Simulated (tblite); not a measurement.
**Run report: C₃H₇GeN₃O, relaxed scan**

The run: relaxed scan of C₃H₇GeN₃O. Method and program: GFN2-xTB relaxed scan under a harmonic restraint, gas phase (tblite 0.8.0).

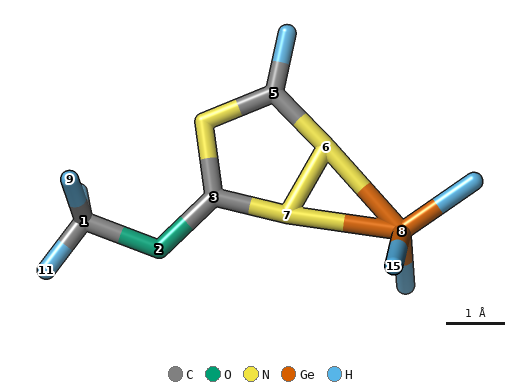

Figure 1. The input geometry (stick view, seen at an oblique angle; atoms are numbered from 1 in the order of the input). Sticks mark near contacts.

**The input**
```
{"job": {"xc": "GFN2-xTB", "basis": "xTB", "coordinate": [["d", [7, 6], 1], ["d", [7, 5], -1]], "kind": "drive"}, "charge": 0, "multiplicity": 1}
C      2.892335    -0.056235     0.006820
O      1.662033    -0.749879    -0.114878
C      0.581732     0.007584    -0.001521
N      0.568459     1.327059     0.212419
C     -0.719521     1.633828     0.253131
N     -1.485314     0.575301     0.075923
N     -0.642178    -0.493528    -0.091956
Ge    -2.579054    -1.080379    -0.197988
H      2.986510     0.701468    -0.774150
H      2.961885     0.436372     0.979008
H      3.670457    -0.809771    -0.097156
H     -1.095238     2.624459     0.411676
H     -3.949011    -0.415241    -0.106212
H     -2.438917    -2.034760     0.948119
H     -2.419132    -1.641225    -1.578073
```

The first line tells a small driver script what to run in tblite; the rest is the geometry in Å.

Hardware: 1 CPU thread, shared host.

Launch command:
```bash
OMP_NUM_THREADS=1 python <driver script> task.json out
```

**What the program printed**
```
point  coordinate     E/eV
  0     -0.106     -673.52555
  1     -0.277     -673.57702
  2     -0.432     -673.71681
  3     -0.566     -673.86512
  4     -0.688     -673.98314
  5     -0.806     -674.06505
  6     -0.927     -674.11338
  7     -1.047     -674.13156
```

**Summary**

- outcome: converged
- wall time: 2.6 s
- peak memory: 0.19 GiB

Hardware used: one thread of Arm Neoverse N1. The machine was shared with other jobs.
